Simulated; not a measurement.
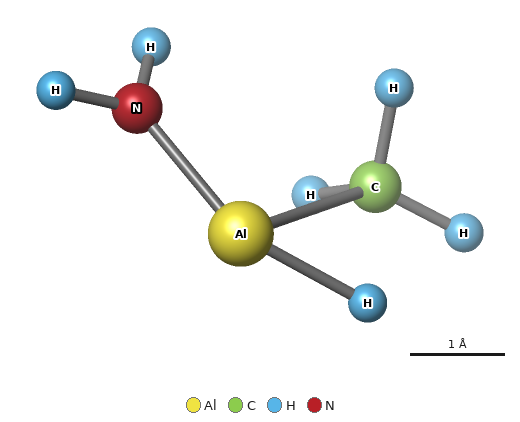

Figure 1. The starting structure (ball-and-stick view, seen at a tilt). Sticks mark near contacts. Bond lengths as drawn: Al–C 2.26 Å, Al–H 1.59 Å, Al–N 1.79 Å, C–H 1.10 to 1.11 Å and H–N 1.02 Å.

Molecular dynamics of CH6AlN (part 1 of 3)

The run: molecular dynamics of CH6AlN. Method and program: RKS PBE-D4/6-31G*.

It belongs to a series of runs on one base structure; here: dynamics from the highest image of the converged band.

**Input**
```yaml
crystal:
  periodic: [false, false, false]
  atoms:
    - { symbol: Al, position_ang: [0.497927, 0.580553, -0.653216] }
    - { symbol: C, position_ang: [0.904172, 0.017873, 1.495191] }
    - { symbol: H, position_ang: [0.032392, 0.505774, 1.971975] }
    - { symbol: H, position_ang: [0.770389, -1.077648, 1.421353] }
    - { symbol: H, position_ang: [1.800451, 0.227947, 2.098658] }
    - { symbol: H, position_ang: [1.798646, 0.912009, 0.196786] }
    - { symbol: "N", position_ang: [-1.102413, -0.222611, -0.679359] }
    - { symbol: H, position_ang: [-1.510113, -0.713092, 0.117907] }
    - { symbol: H, position_ang: [-1.726753, -0.230806, -1.483296] }
basis:
  gaussian: { orbitals: "6-31G*" }
hamiltonian:
  xc: pbe
  dispersion: d4
md:
  timestep: 0.5
  n_steps: 200
  ensemble: nve
  temperature: 100.0
  initial_velocities: maxwell_boltzmann
  seed: 8583
```

Command:
```bash
dft run input.yaml --threads 1 --pin off --max-ram 2048MiB --backend cpu --events-out ev --progress --plain --runs-dir out
```

**What the program printed**
```
Engine: dft, aarch64-unknown-linux-gnu
Functional definition: PBE
  parameter kappa = 0.804
  parameter beta = 0.06672455060314922
  exchange = pbe_x(kappa = kappa, mu = beta*pi^2/3)
  correlation = pbe_c(beta = beta)
823 factors; their error is unknown
mean field evaluation 1: about -9193.9051 eV, gradient 8.5e1 eV
mean field evaluation 2: about -9123.5606 eV, gradient 1.6e2 eV
mean field evaluation 4: about -9207.6031 eV, gradient 3.5e1 eV
mean field evaluation 8: about -9211.6932 eV, gradient 1.5e-1 eV
mean field evaluation 16: about -9211.6628 eV, gradient 8.5e-4 eV
mean field -9211.66277171 eV, -338.5223629711 hartree, gradient 3.0e-5 eV, S^2 0.000000; 0 other end points of the search recorded, 0 dependent functions left out
the calculation of the forces begins
reference -9211.66280601 eV, -338.5223642317 hartree; 16, 16 occupied and 45, 45 virtual orbitals, 823 factors
md step     0: t =     0.00 fs  T =   100.0 K  F+E_penalty+E_count = -9211.79315655 eV  E_kin = 0.090482 eV  conserved = -9211.70267455 eV  (28 SCF iters)
these checks for a lower state are left out or cut short: starts, cluster_reference, orbital_swaps, neighbouring_geometries, increment
823 factors; their error is unknown
mean field -9211.66014889 eV, -338.5222665841 hartree, gradient 1.4e-5 eV, S^2 0.000000; 0 other end points of the search recorded, 0 dependent functions left out
the calculation of the forces begins
reference -9211.66018318 eV, -338.5222678442 hartree; 16, 16 occupied and 45, 45 virtual orbitals, 823 factors
md step     1: t =     0.50 fs  T =    97.1 K  F+E_penalty+E_count = -9211.79048040 eV  E_kin = 0.087880 eV  conserved = -9211.70260057 eV  (31 SCF iters)
[... from here on the SCF iterations and repeated set-up lines of each step are left out, up to the last step ...]
md step     2: t =     1.00 fs  T =    89.7 K  F+E_penalty+E_count = -9211.78363947 eV  E_kin = 0.081200 eV  conserved = -9211.70243926 eV  (31 SCF iters)
md step     3: t =     1.50 fs  T =    80.5 K  F+E_penalty+E_count = -9211.77511714 eV  E_kin = 0.072859 eV  conserved = -9211.70225832 eV  (31 SCF iters)
md step     4: t =     2.00 fs  T =    72.5 K  F+E_penalty+E_count = -9211.76773625 eV  E_kin = 0.065615 eV  conserved = -9211.70212124 eV  (31 SCF iters)
md step     5: t =     2.50 fs  T =    68.1 K  F+E_penalty+E_count = -9211.76365214 eV  E_kin = 0.061583 eV  conserved = -9211.70206961 eV  (31 SCF iters)
md step     6: t =     3.00 fs  T =    68.0 K  F+E_penalty+E_count = -9211.76368196 eV  E_kin = 0.061566 eV  conserved = -9211.70211576 eV  (31 SCF iters)
md step     7: t =     3.50 fs  T =    71.7 K  F+E_penalty+E_count = -9211.76710278 eV  E_kin = 0.064861 eV  conserved = -9211.70224182 eV  (31 SCF iters)
md step     8: t =     4.00 fs  T =    76.9 K  F+E_penalty+E_count = -9211.77194366 eV  E_kin = 0.069541 eV  conserved = -9211.70240243 eV  (31 SCF iters)
md step     9: t =     4.50 fs  T =    80.9 K  F+E_penalty+E_count = -9211.77571724 eV  E_kin = 0.073184 eV  conserved = -9211.70253350 eV  (31 SCF iters)
md step    10: t =     5.00 fs  T =    81.6 K  F+E_penalty+E_count = -9211.77643498 eV  E_kin = 0.073864 eV  conserved = -9211.70257064 eV  (31 SCF iters)
md step    11: t =     5.50 fs  T =    78.6 K  F+E_penalty+E_count = -9211.77360063 eV  E_kin = 0.071122 eV  conserved = -9211.70247837 eV  (31 SCF iters)
md step    12: t =     6.00 fs  T =    73.4 K  F+E_penalty+E_count = -9211.76872364 eV  E_kin = 0.066444 eV  conserved = -9211.70228011 eV  (31 SCF iters)
md step    13: t =     6.50 fs  T =    69.5 K  F+E_penalty+E_count = -9211.76491369 eV  E_kin = 0.062850 eV  conserved = -9211.70206397 eV  (31 SCF iters)
md step    14: t =     7.00 fs  T =    70.3 K  F+E_penalty+E_count = -9211.76551248 eV  E_kin = 0.063571 eV  conserved = -9211.70194123 eV  (31 SCF iters)
md step    15: t =     7.50 fs  T =    77.8 K  F+E_penalty+E_count = -9211.77241000 eV  E_kin = 0.070436 eV  conserved = -9211.70197429 eV  (31 SCF iters)
md step    16: t =     8.00 fs  T =    91.7 K  F+E_penalty+E_count = -9211.78511388 eV  E_kin = 0.082984 eV  conserved = -9211.70213030 eV  (31 SCF iters)
md step    17: t =     8.50 fs  T =   109.3 K  F+E_penalty+E_count = -9211.80123844 eV  E_kin = 0.098933 eV  conserved = -9211.70230514 eV  (30 SCF iters)
md step    18: t =     9.00 fs  T =   127.8 K  F+E_penalty+E_count = -9211.81806904 eV  E_kin = 0.115675 eV  conserved = -9211.70239434 eV  (29 SCF iters)
md step    19: t =     9.50 fs  T =   145.7 K  F+E_penalty+E_count = -9211.83416749 eV  E_kin = 0.131819 eV  conserved = -9211.70234881 eV  (30 SCF iters)
md step    20: t =    10.00 fs  T =   163.5 K  F+E_penalty+E_count = -9211.85016445 eV  E_kin = 0.147981 eV  conserved = -9211.70218388 eV  (30 SCF iters)
md step    21: t =    10.50 fs  T =   184.1 K  F+E_penalty+E_count = -9211.86857016 eV  E_kin = 0.166617 eV  conserved = -9211.70195274 eV  (32 SCF iters)
md step    22: t =    11.00 fs  T =   211.4 K  F+E_penalty+E_count = -9211.89297856 eV  E_kin = 0.191266 eV  conserved = -9211.70171231 eV  (30 SCF iters)
md step    23: t =    11.50 fs  T =   249.4 K  F+E_penalty+E_count = -9211.92717439 eV  E_kin = 0.225672 eV  conserved = -9211.70150233 eV  (29 SCF iters)
md step    24: t =    12.00 fs  T =   301.9 K  F+E_penalty+E_count = -9211.97449855 eV  E_kin = 0.273163 eV  conserved = -9211.70133599 eV  (29 SCF iters)
md step    25: t =    12.50 fs  T =   371.8 K  F+E_penalty+E_count = -9212.03762363 eV  E_kin = 0.336412 eV  conserved = -9211.70121178 eV  (30 SCF iters, 3 dispersion substeps)
md step    26: t =    13.00 fs  T =   461.5 K  F+E_penalty+E_count = -9212.11869541 eV  E_kin = 0.417588 eV  conserved = -9211.70110751 eV  (30 SCF iters, 3 dispersion substeps)
md step    27: t =    13.50 fs  T =   573.2 K  F+E_penalty+E_count = -9212.21964988 eV  E_kin = 0.518639 eV  conserved = -9211.70101102 eV  (30 SCF iters, 3 dispersion substeps)
md step    28: t =    14.00 fs  T =   709.0 K  F+E_penalty+E_count = -9212.34242918 eV  E_kin = 0.641476 eV  conserved = -9211.70095271 eV  (29 SCF iters, 3 dispersion substeps)
md step    29: t =    14.50 fs  T =   870.4 K  F+E_penalty+E_count = -9212.48866869 eV  E_kin = 0.787599 eV  conserved = -9211.70107018 eV  (29 SCF iters, 3 dispersion substeps)
md step    30: t =    15.00 fs  T =  1056.8 K  F+E_penalty+E_count = -9212.65790415 eV  E_kin = 0.956194 eV  conserved = -9211.70170980 eV  (29 SCF iters, 3 dispersion substeps)
md step    31: t =    15.50 fs  T =  1259.2 K  F+E_penalty+E_count = -9212.84281551 eV  E_kin = 1.139304 eV  conserved = -9211.70351107 eV  (29 SCF iters, 3 dispersion substeps)
md step    32: t =    16.00 fs  T =  1451.4 K  F+E_penalty+E_count = -9213.02054097 eV  E_kin = 1.313232 eV  conserved = -9211.70730909 eV  (28 SCF iters, 3 dispersion substeps)
md step    33: t =    16.50 fs  T =  1579.0 K  F+E_penalty+E_count = -9213.14219956 eV  E_kin = 1.428723 eV  conserved = -9211.71347644 eV  (27 SCF iters, 3 dispersion substeps)
md step    34: t =    17.00 fs  T =  1559.9 K  F+E_penalty+E_count = -9213.13155209 eV  E_kin = 1.411461 eV  conserved = -9211.72009078 eV  (28 SCF iters, 3 dispersion substeps)
md step    35: t =    17.50 fs  T =  1326.0 K  F+E_penalty+E_count = -9212.92017069 eV  E_kin = 1.199749 eV  conserved = -9211.72042143 eV  (27 SCF iters, 3 dispersion substeps)
md step    36: t =    18.00 fs  T =   929.3 K  F+E_penalty+E_count = -9212.54726889 eV  E_kin = 0.840846 eV  conserved = -9211.70642296 eV  (27 SCF iters, 3 dispersion substeps)
md step    37: t =    18.50 fs  T =   623.4 K  F+E_penalty+E_count = -9212.25115857 eV  E_kin = 0.564071 eV  conserved = -9211.68708741 eV  (27 SCF iters, 3 dispersion substeps)
md step    38: t =    19.00 fs  T =   689.6 K  F+E_penalty+E_count = -9212.31281818 eV  E_kin = 0.624007 eV  conserved = -9211.68881098 eV  (27 SCF iters, 3 dispersion substeps)
md step    39: t =    19.50 fs  T =  1104.6 K  F+E_penalty+E_count = -9212.70833273 eV  E_kin = 0.999483 eV  conserved = -9211.70885022 eV  (27 SCF iters, 3 dispersion substeps)
md step    40: t =    20.00 fs  T =  1571.6 K  F+E_penalty+E_count = -9213.14305928 eV  E_kin = 1.422045 eV  conserved = -9211.72101477 eV  (27 SCF iters, 3 dispersion substeps)
md step    41: t =    20.50 fs  T =  1859.1 K  F+E_penalty+E_count = -9213.40184921 eV  E_kin = 1.682175 eV  conserved = -9211.71967433 eV  (27 SCF iters, 3 dispersion substeps)
md step    42: t =    21.00 fs  T =  1932.4 K  F+E_penalty+E_count = -9213.46183541 eV  E_kin = 1.748510 eV  conserved = -9211.71332499 eV  (27 SCF iters, 3 dispersion substeps)
md step    43: t =    21.50 fs  T =  1860.1 K  F+E_penalty+E_count = -9213.39085395 eV  E_kin = 1.683048 eV  conserved = -9211.70780635 eV  (29 SCF iters, 3 dispersion substeps)
md step    44: t =    22.00 fs  T =  1717.9 K  F+E_penalty+E_count = -9213.25883939 eV  E_kin = 1.554371 eV  conserved = -9211.70446836 eV  (29 SCF iters, 3 dispersion substeps)
md step    45: t =    22.50 fs  T =  1555.9 K  F+E_penalty+E_count = -9213.11064095 eV  E_kin = 1.407799 eV  conserved = -9211.70284201 eV  (29 SCF iters, 3 dispersion substeps)
md step    46: t =    23.00 fs  T =  1399.8 K  F+E_penalty+E_count = -9212.96879870 eV  E_kin = 1.266603 eV  conserved = -9211.70219593 eV  (29 SCF iters, 3 dispersion substeps)
md step    47: t =    23.50 fs  T =  1260.9 K  F+E_penalty+E_count = -9212.84284923 eV  E_kin = 1.140858 eV  conserved = -9211.70199164 eV  (29 SCF iters, 3 dispersion substeps)
md step    48: t =    24.00 fs  T =  1142.8 K  F+E_penalty+E_count = -9212.73596663 eV  E_kin = 1.034061 eV  conserved = -9211.70190564 eV  (29 SCF iters, 3 dispersion substeps)
md step    49: t =    24.50 fs  T =  1046.3 K  F+E_penalty+E_count = -9212.64840788 eV  E_kin = 0.946690 eV  conserved = -9211.70171789 eV  (28 SCF iters, 3 dispersion substeps)
md step    50: t =    25.00 fs  T =   974.0 K  F+E_penalty+E_count = -9212.58275587 eV  E_kin = 0.881311 eV  conserved = -9211.70144469 eV  (29 SCF iters, 3 dispersion substeps)
md step    51: t =    25.50 fs  T =   931.3 K  F+E_penalty+E_count = -9212.54381818 eV  E_kin = 0.842644 eV  conserved = -9211.70117386 eV  (29 SCF iters, 3 dispersion substeps)
md step    52: t =    26.00 fs  T =   922.9 K  F+E_penalty+E_count = -9212.53606656 eV  E_kin = 0.835073 eV  conserved = -9211.70099393 eV  (29 SCF iters, 3 dispersion substeps)
md step    53: t =    26.50 fs  T =   951.8 K  F+E_penalty+E_count = -9212.56216716 eV  E_kin = 0.861221 eV  conserved = -9211.70094654 eV  (30 SCF iters, 3 dispersion substeps)
md step    54: t =    27.00 fs  T =  1018.3 K  F+E_penalty+E_count = -9212.62239268 eV  E_kin = 0.921396 eV  conserved = -9211.70099704 eV  (29 SCF iters, 3 dispersion substeps)
md step    55: t =    27.50 fs  T =  1120.9 K  F+E_penalty+E_count = -9212.71529155 eV  E_kin = 1.014220 eV  conserved = -9211.70107189 eV  (30 SCF iters, 3 dispersion substeps)
md step    56: t =    28.00 fs  T =  1257.7 K  F+E_penalty+E_count = -9212.83913645 eV  E_kin = 1.137992 eV  conserved = -9211.70114424 eV  (29 SCF iters, 3 dispersion substeps)
md step    57: t =    28.50 fs  T =  1427.3 K  F+E_penalty+E_count = -9212.99277351 eV  E_kin = 1.291471 eV  conserved = -9211.70130301 eV  (29 SCF iters, 3 dispersion substeps)
md step    58: t =    29.00 fs  T =  1628.8 K  F+E_penalty+E_count = -9213.17562990 eV  E_kin = 1.473803 eV  conserved = -9211.70182670 eV  (27 SCF iters, 3 dispersion substeps)
md step    59: t =    29.50 fs  T =  1855.6 K  F+E_penalty+E_count = -9213.38229528 eV  E_kin = 1.678947 eV  conserved = -9211.70334797 eV  (30 SCF iters, 3 dispersion substeps)
md step    60: t =    30.00 fs  T =  2083.0 K  F+E_penalty+E_count = -9213.59130832 eV  E_kin = 1.884697 eV  conserved = -9211.70661082 eV  (29 SCF iters, 3 dispersion substeps)
md step    61: t =    30.50 fs  T =  2260.6 K  F+E_penalty+E_count = -9213.75771724 eV  E_kin = 2.045414 eV  conserved = -9211.71230352 eV  (28 SCF iters, 3 dispersion substeps)
md step    62: t =    31.00 fs  T =  2307.1 K  F+E_penalty+E_count = -9213.80725474 eV  E_kin = 2.087539 eV  conserved = -9211.71971570 eV  (28 SCF iters, 3 dispersion substeps)
md step    63: t =    31.50 fs  T =  2133.7 K  F+E_penalty+E_count = -9213.65425346 eV  E_kin = 1.930617 eV  conserved = -9211.72363626 eV  (28 SCF iters, 3 dispersion substeps)
md step    64: t =    32.00 fs  T =  1736.3 K  F+E_penalty+E_count = -9213.28474487 eV  E_kin = 1.571060 eV  conserved = -9211.71368478 eV  (28 SCF iters, 3 dispersion substeps)
md step    65: t =    32.50 fs  T =  1325.3 K  F+E_penalty+E_count = -9212.88954674 eV  E_kin = 1.199145 eV  conserved = -9211.69040147 eV  (29 SCF iters, 3 dispersion substeps)
md step    66: t =    33.00 fs  T =  1249.4 K  F+E_penalty+E_count = -9212.81339092 eV  E_kin = 1.130518 eV  conserved = -9211.68287283 eV  (28 SCF iters, 3 dispersion substeps)
md step    67: t =    33.50 fs  T =  1608.2 K  F+E_penalty+E_count = -9213.15886717 eV  E_kin = 1.455162 eV  conserved = -9211.70370491 eV  (28 SCF iters, 3 dispersion substeps)
md step    68: t =    34.00 fs  T =  2109.9 K  F+E_penalty+E_count = -9213.63177905 eV  E_kin = 1.909096 eV  conserved = -9211.72268349 eV  (28 SCF iters, 3 dispersion substeps)
md step    69: t =    34.50 fs  T =  2434.1 K  F+E_penalty+E_count = -9213.92678636 eV  E_kin = 2.202409 eV  conserved = -9211.72437743 eV  (28 SCF iters, 3 dispersion substeps)
md step    70: t =    35.00 fs  T =  2490.8 K  F+E_penalty+E_count = -9213.97104026 eV  E_kin = 2.253718 eV  conserved = -9211.71732196 eV  (28 SCF iters, 3 dispersion substeps)
md step    71: t =    35.50 fs  T =  2350.2 K  F+E_penalty+E_count = -9213.83660413 eV  E_kin = 2.126548 eV  conserved = -9211.71005642 eV  (29 SCF iters, 3 dispersion substeps)
md step    72: t =    36.00 fs  T =  2112.9 K  F+E_penalty+E_count = -9213.61698889 eV  E_kin = 1.911767 eV  conserved = -9211.70522226 eV  (29 SCF iters, 3 dispersion substeps)
md step    73: t =    36.50 fs  T =  1853.7 K  F+E_penalty+E_count = -9213.37987897 eV  E_kin = 1.677260 eV  conserved = -9211.70261938 eV  (29 SCF iters, 3 dispersion substeps)
md step    74: t =    37.00 fs  T =  1616.0 K  F+E_penalty+E_count = -9213.16364802 eV  E_kin = 1.462168 eV  conserved = -9211.70148032 eV  (29 SCF iters, 3 dispersion substeps)
md step    75: t =    37.50 fs  T =  1416.5 K  F+E_penalty+E_count = -9212.98271629 eV  E_kin = 1.281696 eV  conserved = -9211.70102069 eV  (29 SCF iters, 3 dispersion substeps)
md step    76: t =    38.00 fs  T =  1260.9 K  F+E_penalty+E_count = -9212.84158882 eV  E_kin = 1.140876 eV  conserved = -9211.70071309 eV  (28 SCF iters, 3 dispersion substeps)
md step    77: t =    38.50 fs  T =  1154.9 K  F+E_penalty+E_count = -9212.74546229 eV  E_kin = 1.044969 eV  conserved = -9211.70049302 eV  (29 SCF iters, 3 dispersion substeps)
md step    78: t =    39.00 fs  T =  1103.5 K  F+E_penalty+E_count = -9212.69874323 eV  E_kin = 0.998427 eV  conserved = -9211.70031627 eV  (29 SCF iters, 3 dispersion substeps)
md step    79: t =    39.50 fs  T =  1110.0 K  F+E_penalty+E_count = -9212.70450327 eV  E_kin = 1.004314 eV  conserved = -9211.70018936 eV  (28 SCF iters, 3 dispersion substeps)
md step    80: t =    40.00 fs  T =  1176.5 K  F+E_penalty+E_count = -9212.76466527 eV  E_kin = 1.064497 eV  conserved = -9211.70016851 eV  (29 SCF iters, 3 dispersion substeps)
md step    81: t =    40.50 fs  T =  1302.7 K  F+E_penalty+E_count = -9212.87909320 eV  E_kin = 1.178747 eV  conserved = -9211.70034624 eV  (29 SCF iters, 3 dispersion substeps)
md step    82: t =    41.00 fs  T =  1484.5 K  F+E_penalty+E_count = -9213.04401161 eV  E_kin = 1.343208 eV  conserved = -9211.70080359 eV  (29 SCF iters, 3 dispersion substeps)
md step    83: t =    41.50 fs  T =  1713.9 K  F+E_penalty+E_count = -9213.25246885 eV  E_kin = 1.550802 eV  conserved = -9211.70166691 eV  (29 SCF iters, 3 dispersion substeps)
md step    84: t =    42.00 fs  T =  1978.6 K  F+E_penalty+E_count = -9213.49373478 eV  E_kin = 1.790316 eV  conserved = -9211.70341920 eV  (29 SCF iters, 3 dispersion substeps)
md step    85: t =    42.50 fs  T =  2251.0 K  F+E_penalty+E_count = -9213.74341503 eV  E_kin = 2.036709 eV  conserved = -9211.70670615 eV  (29 SCF iters, 3 dispersion substeps)
md step    86: t =    43.00 fs  T =  2477.0 K  F+E_penalty+E_count = -9213.95343508 eV  E_kin = 2.241260 eV  conserved = -9211.71217487 eV  (29 SCF iters, 3 dispersion substeps)
md step    87: t =    43.50 fs  T =  2573.8 K  F+E_penalty+E_count = -9214.04855779 eV  E_kin = 2.328840 eV  conserved = -9211.71971734 eV  (28 SCF iters, 3 dispersion substeps)
md step    88: t =    44.00 fs  T =  2442.0 K  F+E_penalty+E_count = -9213.93541520 eV  E_kin = 2.209609 eV  conserved = -9211.72580650 eV  (28 SCF iters, 3 dispersion substeps)
md step    89: t =    44.50 fs  T =  2037.0 K  F+E_penalty+E_count = -9213.56378448 eV  E_kin = 1.843074 eV  conserved = -9211.72071063 eV  (28 SCF iters, 3 dispersion substeps)
```

Run time: the PBE-D4/6-31G* dynamics run behind this (9 atoms in its input) took 5.7 min on one thread of Arm Neoverse V1, with a peak memory of 0.11 GiB. The host was shared with other jobs. The program was a development build.
